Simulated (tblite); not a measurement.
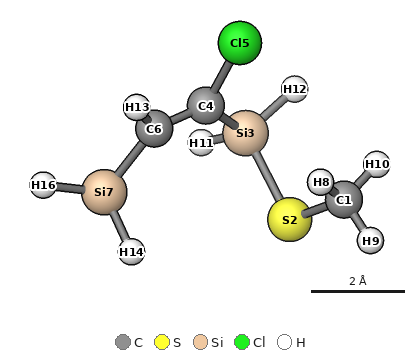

Fig. 1: The input geometry (ball-and-stick view, seen at a tilt; atoms are numbered from 1 in the order of the input).

# C3H9ClSSi2: geometry relaxation (part 1 of 4)

C3H9ClSSi2, computed with GFN2-xTB geometry optimisation, gas phase (tblite 0.8.0).

It belongs to a series of runs on one base structure; here: constitutional isomer.

The program's output
```
step      E/eV     max force
  0    -605.44252    1.576
  1    -605.51172    1.041
  2    -605.53342    0.374
  3    -605.54176    0.245
  4    -605.55672    0.281
  5    -605.56556    0.317
  6    -605.57293    0.196
  7    -605.57634    0.132
  8    -605.57890    0.141
  9    -605.58168    0.131
 10    -605.58498    0.174
 11    -605.58784    0.156
 12    -605.58954    0.113
 13    -605.59049    0.098
 14    -605.59132    0.063
 15    -605.59217    0.089
 16    -605.59290    0.086
 17    -605.59339    0.061
 18    -605.59374    0.046
 19    -605.59413    0.069
 20    -605.59460    0.073
 21    -605.59509    0.054
 22    -605.59544    0.043
 23    -605.59564    0.034
 24    -605.59578    0.035
 25    -605.59592    0.033
 26    -605.59611    0.034
 27    -605.59637    0.036
 28    -605.59664    0.047
 29    -605.59686    0.040
 30    -605.59700    0.031
 31    -605.59712    0.029
 32    -605.59726    0.031
 33    -605.59744    0.041
 34    -605.59763    0.040
 35    -605.59780    0.037
 36    -605.59798    0.051
 37    -605.59818    0.050
 38    -605.59837    0.032
 39    -605.59850    0.028
 40    -605.59860    0.025
 41    -605.59874    0.037
 42    -605.59893    0.042
 43    -605.59913    0.032
 44    -605.59930    0.038
 45    -605.59945    0.036
 46    -605.59964    0.039
 47    -605.59990    0.046
 48    -605.60015    0.039
 49    -605.60031    0.030
 50    -605.60042    0.025
 51    -605.60056    0.039
 52    -605.60074    0.049
 53    -605.60094    0.042
 54    -605.60111    0.039
 55    -605.60130    0.040
 56    -605.60159    0.059
 57    -605.60203    0.069
 58    -605.60253    0.073
 59    -605.60289    0.049
 60    -605.60312    0.033
 61    -605.60336    0.055
 62    -605.60378    0.078
 63    -605.60438    0.081
 64    -605.60490    0.055
 65    -605.60517    0.034
 66    -605.60532    0.030
 67    -605.60547    0.036
 68    -605.60565    0.040
 69    -605.60580    0.026
 70    -605.60591    0.030
 71    -605.60601    0.027
 72    -605.60614    0.035
 73    -605.60629    0.029
 74    -605.60638    0.026
 75    -605.60645    0.027
 76    -605.60653    0.024
 77    -605.60663    0.030
 78    -605.60676    0.033
 79    -605.60691    0.037
 80    -605.60709    0.039
 81    -605.60731    0.044
 82    -605.60752    0.043
 83    -605.60766    0.024
 84    -605.60774    0.024
 85    -605.60783    0.034
 86    -605.60798    0.037
 87    -605.60816    0.062
 88    -605.60833    0.033
 89    -605.60848    0.028
 90    -605.60857    0.022
 91    -605.60865    0.027
 92    -605.60883    0.029
 93    -605.60900    0.021
 94    -605.60914    0.024
 95    -605.60924    0.029
 96    -605.60937    0.031
 97    -605.60954    0.025
 98    -605.60968    0.018
 99    -605.60976    0.019
100    -605.60982    0.022
101    -605.60990    0.022
102    -605.60997    0.022
103    -605.61010    0.031
104    -605.61025    0.032
105    -605.61036    0.029
106    -605.61044    0.027
107    -605.61052    0.027
108    -605.61062    0.028
109    -605.61077    0.036
110    -605.61097    0.044
111    -605.61114    0.039
112    -605.61131    0.038
113    -605.61145    0.034
114    -605.61161    0.043
115    -605.61190    0.043
116    -605.61227    0.035
117    -605.61243    0.022
118    -605.61251    0.017
119    -605.61255    0.015
120    -605.61259    0.016
121    -605.61265    0.018
122    -605.61271    0.014
123    -605.61276    0.019
124    -605.61281    0.020
125    -605.61287    0.018
126    -605.61295    0.018
127    -605.61305    0.017
128    -605.61311    0.014
129    -605.61315    0.013
130    -605.61320    0.016
131    -605.61327    0.018
132    -605.61338    0.026
133    -605.61351    0.030
134    -605.61361    0.024
135    -605.61366    0.014
136    -605.61370    0.011
137    -605.61373    0.012
138    -605.61375    0.012
139    -605.61378    0.010
140    -605.61380    0.008
```

Trajectory as extended XYZ (Å, eV, eV/Å), 50 of the 141 frames kept, from step=0 to step=140
```
16
Properties=species:S:1:pos:R:3:forces:R:3 step=0 energy=-605.44252
C    -2.6509   -0.6859   -0.2987   -0.9080   0.7990  -0.2970
S    -1.4095   -1.5688    0.6373    0.5190  -0.4520   0.4320
Si   -0.4494   -0.0223    1.7989   -0.3810   0.1740   0.4250
C     0.3303    1.1952    0.5801    0.8380   0.1000  -0.6040
Cl   -0.4641    2.7576    0.4000   -0.1080  -0.2230   0.1730
C     1.4304    0.9959   -0.1641   -0.9980   0.8600   0.4140
Si    2.5553   -0.4473   -0.2985    0.5630  -1.4480   0.2660
H    -2.1903    0.0400   -0.9759   -0.0290  -0.1460   0.1580
H    -3.2289   -1.4018   -0.8916    0.2760   0.0460   0.1920
H    -3.3538   -0.1593    0.3732    0.3960  -0.2410  -0.2520
H     0.5646   -0.6305    2.6752   -0.2550   0.0130  -0.3360
H    -1.5033    0.6452    2.6187    0.3600  -0.1570  -0.3720
H     1.7638    1.7946   -0.8107   -0.1970   0.3220  -0.0860
H     1.9592   -1.4745   -1.1848    0.1280   0.2320   0.1670
H     2.7916   -1.0184    1.0520   -0.0410   0.0970  -0.3070
H     3.8474   -0.0107   -0.8551   -0.1650   0.0250   0.0280
16
Properties=species:S:1:pos:R:3:forces:R:3 step=3 energy=-605.54176
C    -2.6702   -0.6678   -0.3071    0.1660  -0.0690   0.1060
S    -1.3957   -1.5800    0.6509   -0.0400   0.0680   0.0380
Si   -0.4599   -0.0135    1.8071    0.0290   0.0590  -0.1640
C     0.3403    1.1987    0.5754    0.2280  -0.0500  -0.0760
Cl   -0.4727    2.7503    0.4091   -0.1500  -0.0880   0.1410
C     1.4282    1.0089   -0.1650    0.0560   0.0070   0.0100
Si    2.5667   -0.4856   -0.2886   -0.0410   0.0300   0.0330
H    -2.1894    0.0383   -0.9722    0.0590   0.0690  -0.0170
H    -3.2193   -1.4020   -0.8853    0.0540  -0.0710   0.0140
H    -3.3455   -0.1625    0.3709   -0.0160   0.0650   0.0830
H     0.5534   -0.6310    2.6600   -0.1160  -0.0490  -0.1800
H    -1.4916    0.6416    2.6046   -0.0170   0.0790  -0.0820
H     1.7542    1.8111   -0.8156   -0.1350   0.1630  -0.0390
H     1.9629   -1.4689   -1.1806   -0.0130  -0.0670  -0.0330
H     2.7914   -1.0184    1.0460    0.0390  -0.1210   0.1350
H     3.8396   -0.0103   -0.8535   -0.1050  -0.0240   0.0310
16
Properties=species:S:1:pos:R:3:forces:R:3 step=6 energy=-605.57293
C    -2.6573   -0.6663   -0.2979   -0.0200   0.0430   0.0330
S    -1.3944   -1.5764    0.6650   -0.0440  -0.0030  -0.0420
Si   -0.4614    0.0024    1.7828    0.0170  -0.0370  -0.0390
C     0.3677    1.1959    0.5706   -0.0700   0.0500   0.0100
Cl   -0.5023    2.7279    0.4390    0.0120  -0.1080   0.0350
C     1.4500    1.0192   -0.1755   -0.0620   0.1770  -0.0580
Si    2.5627   -0.5012   -0.2749   -0.0800   0.1150   0.0170
H    -2.1802    0.0453   -0.9685    0.0060  -0.0600   0.0890
H    -3.2008   -1.4102   -0.8754    0.0610   0.0530   0.0560
H    -3.3395   -0.1556    0.3807    0.1010  -0.0530  -0.0700
H     0.5293   -0.6427    2.6214    0.0610  -0.1240   0.0020
H    -1.4883    0.6554    2.5810   -0.0540   0.1290  -0.0550
H     1.7274    1.8459   -0.8248    0.0640  -0.0790  -0.0090
H     1.9627   -1.4773   -1.1827   -0.0170  -0.0370   0.0380
H     2.7974   -1.0393    1.0635   -0.0210  -0.0470  -0.0050
H     3.8193   -0.0140   -0.8480    0.0480  -0.0190  -0.0030
16
Properties=species:S:1:pos:R:3:forces:R:3 step=9 energy=-605.58168
C    -2.6521   -0.6647   -0.2926    0.0350  -0.0330  -0.0180
S    -1.3977   -1.5769    0.6653    0.0550  -0.0670   0.0350
Si   -0.4601    0.0017    1.7752   -0.0090  -0.0440   0.1130
C     0.3686    1.1996    0.5696   -0.0370  -0.0190   0.0040
Cl   -0.5121    2.7128    0.4515   -0.0810   0.0880   0.0050
C     1.4488    1.0346   -0.1812   -0.0160  -0.0760   0.0320
Si    2.5530   -0.4927   -0.2697    0.0170  -0.0120  -0.0120
H    -2.1747    0.0431   -0.9594    0.0710   0.0440  -0.0210
H    -3.1905   -1.4081   -0.8680   -0.0360  -0.0210  -0.0370
H    -3.3306   -0.1563    0.3800   -0.0510   0.0520   0.0750
H     0.5282   -0.6603    2.6093    0.0030  -0.0650  -0.0230
H    -1.4915    0.6740    2.5654    0.0550   0.0440  -0.1110
H     1.7289    1.8521   -0.8324    0.0670   0.0590  -0.0710
H     1.9610   -1.4824   -1.1770   -0.0010   0.0480   0.0910
H     2.7956   -1.0497    1.0659   -0.0560   0.0290  -0.0900
H     3.8177   -0.0180   -0.8458   -0.0160  -0.0270   0.0280
16
Properties=species:S:1:pos:R:3:forces:R:3 step=11 energy=-605.58784
C    -2.6465   -0.6645   -0.2889    0.0300  -0.0230   0.0120
S    -1.3962   -1.5835    0.6676    0.0500  -0.0280   0.0550
Si   -0.4591   -0.0040    1.7787    0.0420  -0.0150  -0.0080
C     0.3638    1.2019    0.5694    0.0450  -0.0520  -0.0300
Cl   -0.5262    2.7071    0.4618   -0.0930   0.1250  -0.0090
C     1.4445    1.0453   -0.1848    0.0150  -0.0630   0.0100
Si    2.5458   -0.4845   -0.2669    0.0550  -0.0170  -0.0380
H    -2.1641    0.0436   -0.9521    0.0600   0.0350  -0.0270
H    -3.1848   -1.4068   -0.8647   -0.0520  -0.0140  -0.0590
H    -3.3253   -0.1541    0.3837   -0.0270   0.0290   0.0550
H     0.5295   -0.6826    2.5990   -0.0150  -0.0290  -0.0020
H    -1.4904    0.6951    2.5426    0.0480   0.0080  -0.0580
H     1.7374    1.8583   -0.8434   -0.0460  -0.0160   0.0540
H     1.9589   -1.4827   -1.1635   -0.0350   0.0290   0.0370
H     2.7885   -1.0558    1.0594   -0.0490   0.0390  -0.0190
H     3.8166   -0.0238   -0.8417   -0.0290  -0.0090   0.0290
16
Properties=species:S:1:pos:R:3:forces:R:3 step=14 energy=-605.59132
C    -2.6421   -0.6654   -0.2865    0.0010   0.0030   0.0030
S    -1.3922   -1.5890    0.6731   -0.0270   0.0060  -0.0080
Si   -0.4543   -0.0073    1.7778    0.0340   0.0090  -0.0480
C     0.3633    1.2011    0.5669   -0.0340   0.0400  -0.0050
Cl   -0.5398    2.7120    0.4661    0.0310  -0.0410  -0.0190
C     1.4438    1.0460   -0.1863   -0.0130   0.0040   0.0050
Si    2.5460   -0.4825   -0.2681   -0.0110  -0.0090   0.0010
H    -2.1541    0.0447   -0.9485    0.0070  -0.0370   0.0390
H    -3.1849   -1.4052   -0.8669    0.0120   0.0490   0.0040
H    -3.3221   -0.1522    0.3887    0.0520  -0.0290  -0.0200
H     0.5289   -0.6969    2.5939   -0.0030  -0.0130   0.0170
H    -1.4851    0.7066    2.5256    0.0300  -0.0030  -0.0140
H     1.7363    1.8600   -0.8433   -0.0380  -0.0080   0.0380
H     1.9534   -1.4811   -1.1544   -0.0540  -0.0120  -0.0210
H     2.7802   -1.0553    1.0559   -0.0270   0.0240   0.0390
H     3.8151   -0.0268   -0.8377    0.0410   0.0180  -0.0090
16
Properties=species:S:1:pos:R:3:forces:R:3 step=17 energy=-605.59339
C    -2.6376   -0.6667   -0.2843    0.0160  -0.0020  -0.0020
S    -1.3926   -1.5925    0.6763   -0.0080  -0.0260  -0.0070
Si   -0.4465   -0.0093    1.7715   -0.0280  -0.0300   0.0240
C     0.3597    1.2043    0.5640   -0.0090  -0.0170   0.0110
Cl   -0.5453    2.7121    0.4651    0.0360  -0.0300  -0.0280
C     1.4413    1.0452   -0.1858   -0.0060   0.0140  -0.0010
Si    2.5454   -0.4824   -0.2696   -0.0220  -0.0060   0.0080
H    -2.1451    0.0417   -0.9421    0.0270   0.0080   0.0020
H    -3.1848   -1.3980   -0.8694    0.0080   0.0020  -0.0030
H    -3.3142   -0.1536    0.3909    0.0050   0.0110   0.0170
H     0.5276   -0.7076    2.5932   -0.0110   0.0140  -0.0040
H    -1.4764    0.7131    2.5124    0.0220  -0.0140   0.0070
H     1.7302    1.8607   -0.8380    0.0160   0.0460  -0.0370
H     1.9416   -1.4809   -1.1512   -0.0220   0.0090  -0.0120
H     2.7702   -1.0505    1.0590   -0.0150   0.0230   0.0210
H     3.8189   -0.0266   -0.8358   -0.0090  -0.0040   0.0040
16
Properties=species:S:1:pos:R:3:forces:R:3 step=20 energy=-605.59460
C    -2.6329   -0.6669   -0.2829    0.0020   0.0120   0.0040
S    -1.3940   -1.5988    0.6771    0.0120  -0.0280   0.0080
Si   -0.4459   -0.0153    1.7698   -0.0040  -0.0160  -0.0230
C     0.3572    1.2028    0.5634    0.0490  -0.0480  -0.0260
Cl   -0.5435    2.7072    0.4604   -0.0260   0.0310  -0.0100
C     1.4398    1.0486   -0.1870    0.0300   0.0050  -0.0300
Si    2.5412   -0.4823   -0.2692   -0.0040   0.0200  -0.0040
H    -2.1354    0.0408   -0.9374    0.0200   0.0140  -0.0020
H    -3.1829   -1.3932   -0.8711    0.0030  -0.0050  -0.0080
H    -3.3077   -0.1532    0.3942    0.0060   0.0120   0.0020
H     0.5257   -0.7124    2.5922    0.0130  -0.0010   0.0130
H    -1.4690    0.7156    2.5065   -0.0260   0.0000   0.0400
H     1.7284    1.8671   -0.8396   -0.0090  -0.0170   0.0160
H     1.9311   -1.4791   -1.1510    0.0010   0.0260   0.0100
H     2.7618   -1.0442    1.0642   -0.0150   0.0220  -0.0080
H     3.8186   -0.0277   -0.8337   -0.0500  -0.0260   0.0170
16
Properties=species:S:1:pos:R:3:forces:R:3 step=23 energy=-605.59564
C    -2.6280   -0.6663   -0.2818    0.0090  -0.0010   0.0000
S    -1.3946   -1.6079    0.6783   -0.0040   0.0070  -0.0020
Si   -0.4460   -0.0220    1.7665    0.0130   0.0230  -0.0040
C     0.3587    1.1972    0.5599   -0.0180   0.0200  -0.0210
Cl   -0.5432    2.7051    0.4540   -0.0180  -0.0190   0.0120
C     1.4414    1.0506   -0.1907   -0.0010  -0.0070  -0.0050
Si    2.5367   -0.4814   -0.2690   -0.0030  -0.0050   0.0050
H    -2.1243    0.0413   -0.9329    0.0020  -0.0040   0.0130
H    -3.1807   -1.3885   -0.8736    0.0110   0.0140   0.0030
H    -3.3008   -0.1514    0.3974    0.0150   0.0030  -0.0170
H     0.5252   -0.7154    2.5935    0.0090   0.0010   0.0020
H    -1.4641    0.7156    2.5066   -0.0150  -0.0220   0.0180
H     1.7259    1.8722   -0.8397    0.0080  -0.0090   0.0000
H     1.9208   -1.4742   -1.1503    0.0030   0.0090   0.0080
H     2.7518   -1.0345    1.0685   -0.0120   0.0060  -0.0080
H     3.8137   -0.0315   -0.8304    0.0000  -0.0170  -0.0070
16
Properties=species:S:1:pos:R:3:forces:R:3 step=26 energy=-605.59611
C    -2.6245   -0.6661   -0.2812    0.0100   0.0030  -0.0020
S    -1.3947   -1.6100    0.6790    0.0190   0.0170   0.0180
Si   -0.4443   -0.0214    1.7651   -0.0070  -0.0070   0.0210
C     0.3571    1.1971    0.5554   -0.0180  -0.0060   0.0130
Cl   -0.5471    2.7022    0.4536   -0.0210   0.0030   0.0000
C     1.4414    1.0509   -0.1930   -0.0240   0.0100   0.0080
Si    2.5345   -0.4810   -0.2684    0.0010   0.0010  -0.0030
H    -2.1192    0.0416   -0.9297    0.0190   0.0100  -0.0110
H    -3.1783   -1.3851   -0.8745    0.0020  -0.0040  -0.0100
H    -3.2962   -0.1497    0.3964   -0.0070   0.0120   0.0090
H     0.5265   -0.7163    2.5940   -0.0060   0.0180  -0.0160
H    -1.4649    0.7119    2.5095    0.0120  -0.0310  -0.0050
H     1.7269    1.8724   -0.8401    0.0150   0.0110  -0.0200
H     1.9175   -1.4712   -1.1488   -0.0110  -0.0190  -0.0110
H     2.7462   -1.0302    1.0692   -0.0040  -0.0100   0.0230
H     3.8116   -0.0361   -0.8303    0.0210  -0.0070  -0.0140
16
Properties=species:S:1:pos:R:3:forces:R:3 step=29 energy=-605.59686
C    -2.6158   -0.6644   -0.2801   -0.0030   0.0210  -0.0030
S    -1.3920   -1.6125    0.6833    0.0050  -0.0010   0.0010
Si   -0.4420   -0.0220    1.7646   -0.0070  -0.0230  -0.0050
C     0.3511    1.1960    0.5487    0.0170  -0.0070   0.0220
Cl   -0.5586    2.6965    0.4525   -0.0270   0.0270  -0.0120
C     1.4381    1.0539   -0.1970   -0.0030   0.0100   0.0020
Si    2.5297   -0.4804   -0.2675   -0.0020   0.0050  -0.0070
H    -2.1051    0.0434   -0.9246    0.0170   0.0030  -0.0180
H    -3.1722   -1.3785   -0.8774    0.0150  -0.0030   0.0000
H    -3.2873   -0.1448    0.3958   -0.0050   0.0010   0.0070
H     0.5283   -0.7158    2.5922    0.0230   0.0090   0.0010
H    -1.4641    0.7005    2.5141   -0.0050   0.0030   0.0060
H     1.7300    1.8750   -0.8437   -0.0240  -0.0080   0.0060
H     1.9081   -1.4686   -1.1475   -0.0070  -0.0220  -0.0040
H     2.7337   -1.0230    1.0747    0.0030  -0.0100   0.0060
H     3.8107   -0.0466   -0.8318    0.0020  -0.0050   0.0000
```

Time and hardware: the GFN2-xTB geometry optimisation behind this (16 atoms in its input) took 1.1 s (wall time) on one thread of Arm Neoverse V2, with a peak memory of 0.18 GiB. The host was shared with other jobs.
